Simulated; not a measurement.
# MoSO, MoSeS and MoTeS side by side

MoSO, MoSeS and MoTeS in single layers of one structure, each from a PBE calculation by the program. They differ in one element alone, O, Se and Te, which stand in one column of the periodic table. Each panel has its zero at its own valence-band top.

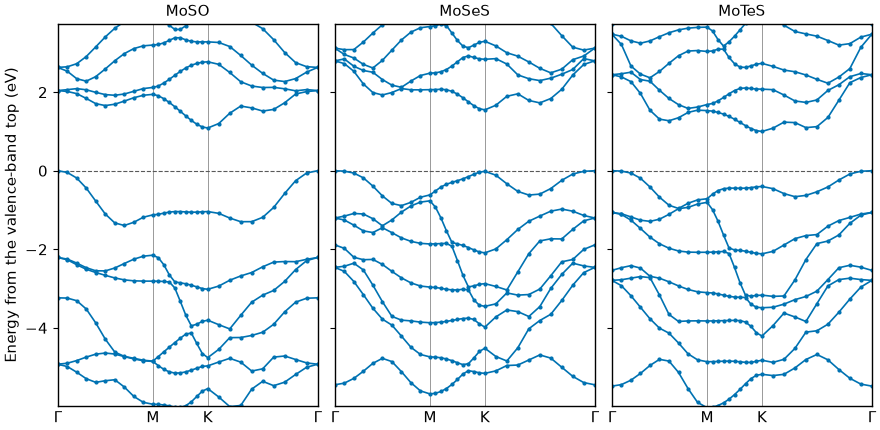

| compound | a (Å) | gap on the path (eV) | kind | valence top | conduction bottom |
| --- | --- | --- | --- | --- | --- |
| MoSO | 3.00 | 1.09 | indirect | Γ | K |
| MoSeS | 3.25 | 1.55 | indirect | Γ | K |
| MoTeS | 3.37 | 1.00 | indirect | Γ | K |

The gap doesn't follow the column: MoSO has 1.09 eV, MoSeS has 1.55 eV and MoTeS has 1.00 eV. All three gaps are indirect on this path. Spin–orbit coupling is left out, which matters most for the heaviest of them.

Run times and hardware (SCF and bands, PBE, 3 atoms, cutoff 420 eV), on shared hosts:

| formula | k-mesh | hardware | wall time |
| --- | --- | --- | --- |
| MoSO | 12×12×1 | 4 threads of Arm Neoverse V1 | 74 s |
| MoSeS | 12×12×1 | 1 × NVIDIA H100 80GB HBM3 (shared by up to 6 runs) with 3 threads of AMD EPYC 7R13 (Zen 3) | 6.9 s |
| TeMoS | 6×6×1 | 1 × NVIDIA H100 80GB HBM3 (shared by up to 6 runs) with 3 threads of AMD EPYC 7R13 (Zen 3) | 10 s |
